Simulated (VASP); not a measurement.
## Molecular dynamics, with input and output: H14SO6 (part 1 of 5)

System: H14SO6 (disordered cell, 21 atoms in the cell).
Method: Kohn-Sham DFT of a periodic cell, PBE, VASP PAW PBE potentials, recommended, no spin polarisation (VASP 6.6.1).

It belongs to a series of runs on one base structure; here: dynamics from the start.

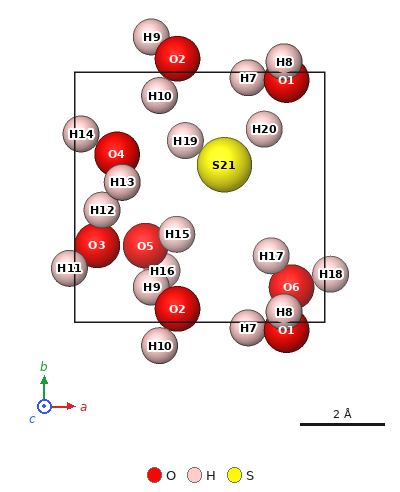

Fig. 1: The starting structure (spheres-only view of the cell of the calculation, along the c axis; atoms are numbered from 1 in the order of the input).

### INCAR
```
PREC = Accurate
ENCUT = 520
EDIFF = 1E-5
ISMEAR = -1
SIGMA = 0.02
LREAL = Auto
LASPH = True
NELM = 100
ALGO = Normal
ISIF = 2
LWAVE = False
LCHARG = False
GGA = PE
NBANDS = 44
IBRION = 0
NSW = 40
POTIM = 0.75
TEBEG = 700.0
TEEND = 700.0
ISYM = 0
NELMIN = 4
RANDOM_SEED = 618098 0 0
MDALGO = 3
LANGEVIN_GAMMA = 20 20 20
```

### KPOINTS
```
regular mesh
0
Gamma
  1 1 1
```

### POSCAR
```
H14SO6
1.0
    6.0000000000      0.0000000000      0.0000000000
    0.0000000000      6.0000000000      0.0000000000
    0.0000000000      0.0000000000      6.0000000000
O H S
6 14 1
Direct
    0.8469795800      0.9688882500      0.7937077600
    0.4109225400      1.0542316700      0.7280893900
    1.0904557200      0.3081163900      0.5566344600
    0.1694304300      0.6715987500     -0.1829904900
    0.2836015000      0.3067565700      0.0702687300
    0.8669188500      0.1406272800      0.1935354200
    0.6931340300      0.9780239500      0.7365286700
    0.8370067500      1.0418294300      0.9438138300
    0.3060950800      1.1412021200      0.6324232600
    0.3391172700      0.9068675200      0.7491087200
    0.9787758700      0.2160819700      0.6366844400
    1.1091961300      0.4486779200      0.6438094000
    0.1897825700      0.5598219800     -0.0627432700
    0.0252802500      0.7533606200     -0.1679150200
    0.4081175900      0.3521155700      0.1645057700
    0.3487326500      0.2066057100     -0.0481074500
    0.7855322500      0.2662087800      0.2578571600
    1.0228846700      0.1926054100      0.1986646600
    0.4424300100      0.7268179200      0.2368848300
    0.7577555300      0.7724661900      0.2919162800
    0.5986890500      0.6302369200      0.3690694500
```

Machine: 1 thread of Intel Xeon (Sapphire Rapids), 360 GiB of memory available, shared host.

Launch command:
```bash
cat potpaw_PBE.64/O/POTCAR potpaw_PBE.64/H/POTCAR potpaw_PBE.64/S/POTCAR > POTCAR
mpirun -np 1 vasp_gam > vasp.out
```

### OSZICAR
```
N       E                     dE             d eps       ncg     rms          rms(c)
DAV:   1     0.419025248969E+03    0.41903E+03   -0.29581E+04    88   0.115E+03
DAV:   2    -0.701197154898E+02   -0.48914E+03   -0.47715E+03   108   0.281E+02
DAV:   3    -0.107573444565E+03   -0.37454E+02   -0.37272E+02   104   0.849E+01
DAV:   4    -0.108132422530E+03   -0.55898E+00   -0.55741E+00   120   0.113E+01
DAV:   5    -0.108140199489E+03   -0.77770E-02   -0.77735E-02   112   0.129E+00    0.207E+01
DAV:   6    -0.995036457342E+02    0.86366E+01   -0.25991E+01   104   0.239E+01    0.873E+00
DAV:   7    -0.993080599165E+02    0.19559E+00   -0.15724E+00   112   0.512E+00    0.554E+00
DAV:   8    -0.991828984959E+02    0.12516E+00   -0.36471E-01   112   0.321E+00    0.778E-01
DAV:   9    -0.991739803001E+02    0.89182E-02   -0.52887E-02   112   0.119E+00    0.356E-01
DAV:  10    -0.991769029030E+02   -0.29226E-02   -0.81516E-03   104   0.440E-01    0.186E-01
DAV:  11    -0.991769451056E+02   -0.42203E-04   -0.97013E-04   112   0.203E-01    0.691E-02
DAV:  12    -0.991768823675E+02    0.62738E-04   -0.22631E-04    96   0.821E-02    0.296E-02
DAV:  13    -0.991768451616E+02    0.37206E-04   -0.44106E-05   104   0.363E-02    0.151E-02
DAV:  14    -0.991768434761E+02    0.16855E-05   -0.71501E-06    88   0.164E-02
      1 T=   689. E= -.97306752E+02 F= -.99176843E+02 E0= -.99176843E+02  EK= 0.18701E+01 SP= 0.00E+00 SK= 0.00E+00
       N       E                     dE             d eps       ncg     rms          rms(c)
DAV:   1    -0.990869515253E+02    0.89894E-01   -0.57970E+00    92   0.126E+01    0.934E-01
DAV:   2    -0.990963882613E+02   -0.94367E-02   -0.12142E-01   120   0.176E+00    0.484E-01
DAV:   3    -0.990955328728E+02    0.85539E-03   -0.69162E-03   104   0.510E-01    0.264E-01
DAV:   4    -0.990956307446E+02   -0.97872E-04   -0.11847E-03   112   0.201E-01    0.107E-01
DAV:   5    -0.990957203209E+02   -0.89576E-04   -0.36064E-04   112   0.123E-01    0.250E-02
DAV:   6    -0.990957280374E+02   -0.77165E-05   -0.88389E-05   112   0.497E-02
      2 T=   663. E= -.97295112E+02 F= -.99095728E+02 E0= -.99095728E+02  EK= 0.18006E+01 SP= 0.00E+00 SK= 0.00E+00
       N       E                     dE             d eps       ncg     rms          rms(c)
DAV:   1    -0.989353220066E+02    0.16040E+00   -0.40120E-01    96   0.426E+00    0.357E-01
DAV:   2    -0.989396008853E+02   -0.42789E-02   -0.51886E-02   112   0.113E+00    0.179E-01
DAV:   3    -0.989395471283E+02    0.53757E-04   -0.70354E-04   120   0.150E-01    0.121E-01
DAV:   4    -0.989395398340E+02    0.72944E-05   -0.33821E-04   112   0.113E-01    0.425E-02
DAV:   5    -0.989395415991E+02   -0.17651E-05   -0.51821E-05   112   0.422E-02
      3 T=   602. E= -.97306093E+02 F= -.98939542E+02 E0= -.98939542E+02  EK= 0.16334E+01 SP= 0.00E+00 SK= 0.00E+00
       N       E                     dE             d eps       ncg     rms          rms(c)
DAV:   1    -0.988075414157E+02    0.13200E+00   -0.28667E-01   112   0.352E+00    0.289E-01
DAV:   2    -0.988109347609E+02   -0.33933E-02   -0.36443E-02    96   0.925E-01    0.149E-01
DAV:   3    -0.988109027777E+02    0.31983E-04   -0.55647E-04   120   0.136E-01    0.972E-02
DAV:   4    -0.988109042679E+02   -0.14902E-05   -0.11529E-04   104   0.697E-02    0.411E-02
DAV:   5    -0.988109094665E+02   -0.51986E-05   -0.27886E-05   104   0.340E-02
      4 T=   558. E= -.97297249E+02 F= -.98810909E+02 E0= -.98810909E+02  EK= 0.15137E+01 SP= 0.00E+00 SK= 0.00E+00
       N       E                     dE             d eps       ncg     rms          rms(c)
DAV:   1    -0.987666309757E+02    0.44273E-01   -0.36683E-01   104   0.401E+00    0.250E-01
DAV:   2    -0.987706858057E+02   -0.40548E-02   -0.43786E-02    96   0.102E+00    0.206E-01
DAV:   3    -0.987704178580E+02    0.26795E-03   -0.76802E-04   120   0.180E-01    0.140E-01
DAV:   4    -0.987703210581E+02    0.96800E-04   -0.34791E-04   112   0.113E-01    0.562E-02
DAV:   5    -0.987703184027E+02    0.26555E-05   -0.85045E-05   104   0.543E-02
      5 T=   571. E= -.97219649E+02 F= -.98770318E+02 E0= -.98770318E+02  EK= 0.15507E+01 SP= 0.00E+00 SK= 0.00E+00
       N       E                     dE             d eps       ncg     rms          rms(c)
DAV:   1    -0.987543771342E+02    0.15944E-01   -0.24004E-01    96   0.366E+00    0.199E-01
DAV:   2    -0.987591494890E+02   -0.47724E-02   -0.49923E-02   112   0.111E+00    0.164E-01
DAV:   3    -0.987589648641E+02    0.18462E-03   -0.46739E-04   104   0.153E-01    0.119E-01
DAV:   4    -0.987589157340E+02    0.49130E-04   -0.90425E-04   112   0.183E-01    0.477E-02
DAV:   5    -0.987589220345E+02   -0.63004E-05   -0.98447E-05    96   0.562E-02
      6 T=   594. E= -.97145550E+02 F= -.98758922E+02 E0= -.98758922E+02  EK= 0.16134E+01 SP= 0.00E+00 SK= 0.00E+00
       N       E                     dE             d eps       ncg     rms          rms(c)
DAV:   1    -0.986966595706E+02    0.62256E-01   -0.23210E-01    88   0.390E+00    0.275E-01
DAV:   2    -0.987022312223E+02   -0.55717E-02   -0.59379E-02   112   0.122E+00    0.169E-01
DAV:   3    -0.987020095054E+02    0.22172E-03   -0.56394E-04   104   0.170E-01    0.117E-01
DAV:   4    -0.987019644583E+02    0.45047E-04   -0.10721E-03   112   0.198E-01    0.483E-02
DAV:   5    -0.987019536269E+02    0.10831E-04   -0.10223E-04   104   0.617E-02    0.347E-02
DAV:   6    -0.987019505407E+02    0.30862E-05   -0.77681E-05   104   0.508E-02
      7 T=   574. E= -.97144436E+02 F= -.98701951E+02 E0= -.98701951E+02  EK= 0.15575E+01 SP= 0.00E+00 SK= 0.00E+00
       N       E                     dE             d eps       ncg     rms          rms(c)
DAV:   1    -0.986150264374E+02    0.86927E-01   -0.29920E-01    96   0.404E+00    0.324E-01
DAV:   2    -0.986201944945E+02   -0.51681E-02   -0.57271E-02   104   0.121E+00    0.170E-01
DAV:   3    -0.986200285118E+02    0.16598E-03   -0.69881E-04   112   0.170E-01    0.117E-01
DAV:   4    -0.986199850351E+02    0.43477E-04   -0.43582E-04   112   0.123E-01    0.462E-02
DAV:   5    -0.986199792758E+02    0.57593E-05   -0.53724E-05   112   0.563E-02
      8 T=   526. E= -.97192425E+02 F= -.98619979E+02 E0= -.98619979E+02  EK= 0.14276E+01 SP= 0.00E+00 SK= 0.00E+00
       N       E                     dE             d eps       ncg     rms          rms(c)
DAV:   1    -0.984870498787E+02    0.13294E+00   -0.22068E-01    96   0.365E+00    0.325E-01
DAV:   2    -0.984914977677E+02   -0.44479E-02   -0.48897E-02   112   0.110E+00    0.153E-01
DAV:   3    -0.984913709864E+02    0.12678E-03   -0.42343E-04   112   0.140E-01    0.106E-01
DAV:   4    -0.984913549967E+02    0.15990E-04   -0.47211E-04   112   0.129E-01    0.412E-02
DAV:   5    -0.984913516893E+02    0.33074E-05   -0.54084E-05   104   0.467E-02
      9 T=   496. E= -.97144781E+02 F= -.98491352E+02 E0= -.98491352E+02  EK= 0.13466E+01 SP= 0.00E+00 SK= 0.00E+00
       N       E                     dE             d eps       ncg     rms          rms(c)
DAV:   1    -0.983784856558E+02    0.11287E+00   -0.29541E-01    96   0.372E+00    0.290E-01
DAV:   2    -0.983827375253E+02   -0.42519E-02   -0.45960E-02   104   0.104E+00    0.171E-01
DAV:   3    -0.983826416728E+02    0.95853E-04   -0.39925E-04   112   0.128E-01    0.122E-01
DAV:   4    -0.983826144221E+02    0.27251E-04   -0.45551E-04   112   0.130E-01    0.367E-02
DAV:   5    -0.983826064516E+02    0.79706E-05   -0.60092E-05   112   0.543E-02
     10 T=   479. E= -.97083424E+02 F= -.98382606E+02 E0= -.98382606E+02  EK= 0.12992E+01 SP= 0.00E+00 SK= 0.00E+00
       N       E                     dE             d eps       ncg     rms          rms(c)
DAV:   1    -0.983341567963E+02    0.48458E-01   -0.28035E-01    88   0.361E+00    0.252E-01
DAV:   2    -0.983381604306E+02   -0.40036E-02   -0.43653E-02   112   0.102E+00    0.163E-01
DAV:   3    -0.983381367107E+02    0.23720E-04   -0.53573E-04   112   0.123E-01    0.115E-01
DAV:   4    -0.983381255957E+02    0.11115E-04   -0.23397E-04   104   0.102E-01    0.426E-02
DAV:   5    -0.983381285958E+02   -0.30001E-05   -0.50459E-05   104   0.417E-02
     11 T=   442. E= -.97139587E+02 F= -.98338129E+02 E0= -.98338129E+02  EK= 0.11985E+01 SP= 0.00E+00 SK= 0.00E+00
       N       E                     dE             d eps       ncg     rms          rms(c)
DAV:   1    -0.983702940182E+02   -0.32168E-01   -0.24165E-01    96   0.349E+00    0.211E-01
DAV:   2    -0.983745524855E+02   -0.42585E-02   -0.44767E-02   104   0.102E+00    0.168E-01
DAV:   3    -0.983743829272E+02    0.16956E-03   -0.57221E-04   120   0.154E-01    0.117E-01
DAV:   4    -0.983743250949E+02    0.57832E-04   -0.36811E-04   104   0.110E-01    0.482E-02
DAV:   5    -0.983743214797E+02    0.36152E-05   -0.47656E-05   120   0.504E-02
     12 T=   442. E= -.97175100E+02 F= -.98374321E+02 E0= -.98374321E+02  EK= 0.11992E+01 SP= 0.00E+00 SK= 0.00E+00
       N       E                     dE             d eps       ncg     rms          rms(c)
DAV:   1    -0.984472047442E+02   -0.72880E-01   -0.29210E-01    96   0.397E+00    0.296E-01
DAV:   2    -0.984527149378E+02   -0.55102E-02   -0.57346E-02   104   0.116E+00    0.202E-01
DAV:   3    -0.984523862669E+02    0.32867E-03   -0.72337E-04   120   0.197E-01    0.138E-01
DAV:   4    -0.984522953499E+02    0.90917E-04   -0.79645E-04   104   0.174E-01    0.514E-02
DAV:   5    -0.984522957069E+02   -0.35696E-06   -0.10824E-04   128   0.722E-02    0.227E-02
DAV:   6    -0.984522989129E+02   -0.32060E-05   -0.19325E-05    80   0.250E-02
     13 T=   474. E= -.97164624E+02 F= -.98452299E+02 E0= -.98452299E+02  EK= 0.12877E+01 SP= 0.00E+00 SK= 0.00E+00
       N       E                     dE             d eps       ncg     rms          rms(c)
DAV:   1    -0.985039960191E+02   -0.51700E-01   -0.27425E-01   112   0.410E+00    0.304E-01
DAV:   2    -0.985102042881E+02   -0.62083E-02   -0.68882E-02    96   0.129E+00    0.233E-01
DAV:   3    -0.985097686680E+02    0.43562E-03   -0.10370E-03   120   0.226E-01    0.161E-01
DAV:   4    -0.985096218843E+02    0.14678E-03   -0.86412E-04   104   0.176E-01    0.726E-02
DAV:   5    -0.985096100670E+02    0.11817E-04   -0.89503E-05   120   0.639E-02    0.327E-02
DAV:   6    -0.985096106901E+02   -0.62306E-06   -0.38032E-05   104   0.407E-02
     14 T=   497. E= -.97161123E+02 F= -.98509611E+02 E0= -.98509611E+02  EK= 0.13485E+01 SP= 0.00E+00 SK= 0.00E+00
       N       E                     dE             d eps       ncg     rms          rms(c)
DAV:   1    -0.984724165106E+02    0.37194E-01   -0.22851E-01    96   0.376E+00    0.359E-01
DAV:   2    -0.984767982838E+02   -0.43818E-02   -0.54540E-02   104   0.122E+00    0.174E-01
DAV:   3    -0.984766689149E+02    0.12937E-03   -0.11873E-03   120   0.211E-01    0.113E-01
DAV:   4    -0.984766513428E+02    0.17572E-04   -0.39791E-04   104   0.114E-01    0.556E-02
DAV:   5    -0.984766549194E+02   -0.35765E-05   -0.33129E-05   104   0.383E-02
     15 T=   487. E= -.97154658E+02 F= -.98476655E+02 E0= -.98476655E+02  EK= 0.13220E+01 SP= 0.00E+00 SK= 0.00E+00
       N       E                     dE             d eps       ncg     rms          rms(c)
DAV:   1    -0.983772450158E+02    0.99406E-01   -0.30284E-01   112   0.393E+00    0.386E-01
DAV:   2    -0.983813986462E+02   -0.41536E-02   -0.50283E-02   104   0.113E+00    0.164E-01
DAV:   3    -0.983813012892E+02    0.97357E-04   -0.52469E-04   112   0.140E-01    0.107E-01
DAV:   4    -0.983812901988E+02    0.11090E-04   -0.25785E-04   104   0.959E-02    0.397E-02
DAV:   5    -0.983812940584E+02   -0.38596E-05   -0.37127E-05   104   0.392E-02
     16 T=   450. E= -.97160754E+02 F= -.98381294E+02 E0= -.98381294E+02  EK= 0.12205E+01 SP= 0.00E+00 SK= 0.00E+00
       N       E                     dE             d eps       ncg     rms          rms(c)
DAV:   1    -0.983268370425E+02    0.54453E-01   -0.37514E-01   104   0.411E+00    0.371E-01
DAV:   2    -0.983304384382E+02   -0.36014E-02   -0.46359E-02    96   0.110E+00    0.208E-01
DAV:   3    -0.983302539267E+02    0.18451E-03   -0.14096E-03   120   0.213E-01    0.130E-01
DAV:   4    -0.983301992677E+02    0.54659E-04   -0.18560E-04   120   0.959E-02    0.680E-02
DAV:   5    -0.983301837918E+02    0.15476E-04   -0.82080E-05   112   0.577E-02    0.153E-02
DAV:   6    -0.983301820141E+02    0.17778E-05   -0.30026E-05    88   0.327E-02
     17 T=   437. E= -.97144829E+02 F= -.98330182E+02 E0= -.98330182E+02  EK= 0.11854E+01 SP= 0.00E+00 SK= 0.00E+00
       N       E                     dE             d eps       ncg     rms          rms(c)
DAV:   1    -0.983280117880E+02    0.21720E-02   -0.18726E-01    96   0.367E+00    0.270E-01
DAV:   2    -0.983325079893E+02   -0.44962E-02   -0.47020E-02   112   0.108E+00    0.167E-01
DAV:   3    -0.983323671952E+02    0.14079E-03   -0.72918E-04   112   0.173E-01    0.114E-01
DAV:   4    -0.983323415827E+02    0.25613E-04   -0.14909E-04   112   0.765E-02    0.607E-02
DAV:   5    -0.983323389652E+02    0.26175E-05   -0.48750E-05   120   0.482E-02
     18 T=   440. E= -.97139172E+02 F= -.98332339E+02 E0= -.98332339E+02  EK= 0.11932E+01 SP= 0.00E+00 SK= 0.00E+00
       N       E                     dE             d eps       ncg     rms          rms(c)
DAV:   1    -0.982809431817E+02    0.51398E-01   -0.18150E-01    88   0.376E+00    0.347E-01
DAV:   2    -0.982861072208E+02   -0.51640E-02   -0.53765E-02   112   0.114E+00    0.152E-01
DAV:   3    -0.982859629729E+02    0.14425E-03   -0.48838E-04   112   0.154E-01    0.105E-01
DAV:   4    -0.982859200013E+02    0.42972E-04   -0.29614E-04   112   0.114E-01    0.437E-02
DAV:   5    -0.982859178837E+02    0.21176E-05   -0.44131E-05   104   0.424E-02
     19 T=   419. E= -.97147723E+02 F= -.98285918E+02 E0= -.98285918E+02  EK= 0.11382E+01 SP= 0.00E+00 SK= 0.00E+00
       N       E                     dE             d eps       ncg     rms          rms(c)
DAV:   1    -0.981987312688E+02    0.87189E-01   -0.32318E-01    88   0.417E+00    0.388E-01
DAV:   2    -0.982038419920E+02   -0.51107E-02   -0.57506E-02   104   0.122E+00    0.184E-01
DAV:   3    -0.982036617246E+02    0.18027E-03   -0.93285E-04   120   0.190E-01    0.127E-01
DAV:   4    -0.982036006422E+02    0.61082E-04   -0.40729E-04   104   0.120E-01    0.610E-02
DAV:   5    -0.982035917722E+02    0.88700E-05   -0.51576E-05   120   0.523E-02
     20 T=   390. E= -.97145601E+02 F= -.98203592E+02 E0= -.98203592E+02  EK= 0.10580E+01 SP= 0.00E+00 SK= 0.00E+00
       N       E                     dE             d eps       ncg     rms          rms(c)
DAV:   1    -0.981381950017E+02    0.65406E-01   -0.26319E-01    96   0.370E+00    0.248E-01
DAV:   2    -0.981422983632E+02   -0.41034E-02   -0.46775E-02   112   0.109E+00    0.192E-01
DAV:   3    -0.981421582090E+02    0.14015E-03   -0.48371E-04   112   0.143E-01    0.144E-01
DAV:   4    -0.981421237988E+02    0.34410E-04   -0.87557E-04   112   0.183E-01    0.498E-02
DAV:   5    -0.981421067478E+02    0.17051E-04   -0.95606E-05    96   0.651E-02    0.336E-02
DAV:   6    -0.981421039114E+02    0.28364E-05   -0.13660E-04   104   0.708E-02    0.120E-02
DAV:   7    -0.981421016042E+02    0.23073E-05   -0.13671E-05    56   0.265E-02
     21 T=   373. E= -.97130609E+02 F= -.98142102E+02 E0= -.98142102E+02  EK= 0.10115E+01 SP= 0.00E+00 SK= 0.00E+00
       N       E                     dE             d eps       ncg     rms          rms(c)
DAV:   1    -0.981292860902E+02    0.12818E-01   -0.22526E-01    88   0.352E+00    0.331E-01
DAV:   2    -0.981331939834E+02   -0.39079E-02   -0.44617E-02   104   0.106E+00    0.143E-01
DAV:   3    -0.981330430876E+02    0.15090E-03   -0.67291E-04   112   0.157E-01    0.939E-02
DAV:   4    -0.981330037451E+02    0.39342E-04   -0.59977E-04   104   0.145E-01    0.384E-02
DAV:   5    -0.981329948521E+02    0.88929E-05   -0.68259E-05   104   0.564E-02
     22 T=   401. E= -.97044404E+02 F= -.98132995E+02 E0= -.98132995E+02  EK= 0.10886E+01 SP= 0.00E+00 SK= 0.00E+00
       N       E                     dE             d eps       ncg     rms          rms(c)
DAV:   1    -0.981840629056E+02   -0.51059E-01   -0.24533E-01   104   0.375E+00    0.289E-01
DAV:   2    -0.981891430035E+02   -0.50801E-02   -0.56356E-02    96   0.113E+00    0.186E-01
DAV:   3    -0.981890021740E+02    0.14083E-03   -0.58847E-04   120   0.155E-01    0.134E-01
DAV:   4    -0.981889446354E+02    0.57539E-04   -0.58073E-04   104   0.151E-01    0.463E-02
DAV:   5    -0.981889394070E+02    0.52283E-05   -0.89656E-05   104   0.570E-02
     23 T=   430. E= -.97023030E+02 F= -.98188939E+02 E0= -.98188939E+02  EK= 0.11659E+01 SP= 0.00E+00 SK= 0.00E+00
       N       E                     dE             d eps       ncg     rms          rms(c)
DAV:   1    -0.982446124671E+02   -0.55668E-01   -0.21156E-01    96   0.354E+00    0.330E-01
DAV:   2    -0.982488465380E+02   -0.42341E-02   -0.44747E-02   112   0.104E+00    0.166E-01
DAV:   3    -0.982487326135E+02    0.11392E-03   -0.45344E-04   112   0.131E-01    0.108E-01
DAV:   4    -0.982487048556E+02    0.27758E-04   -0.34503E-04   104   0.108E-01    0.392E-02
DAV:   5    -0.982487035860E+02    0.12697E-05   -0.41049E-05    96   0.422E-02
     24 T=   456. E= -.97011380E+02 F= -.98248704E+02 E0= -.98248704E+02  EK= 0.12373E+01 SP= 0.00E+00 SK= 0.00E+00
       N       E                     dE             d eps       ncg     rms          rms(c)
DAV:   1    -0.982564533380E+02   -0.77485E-02   -0.20203E-01    88   0.361E+00    0.329E-01
DAV:   2    -0.982609905104E+02   -0.45372E-02   -0.47779E-02   104   0.106E+00    0.179E-01
```

The PBE dynamics run behind this (21 atoms in its input) took 9.2 min of wall time on one MPI rank of Intel Xeon Platinum 8488C (Sapphire Rapids). The machine was shared with other jobs, which can slow a run.
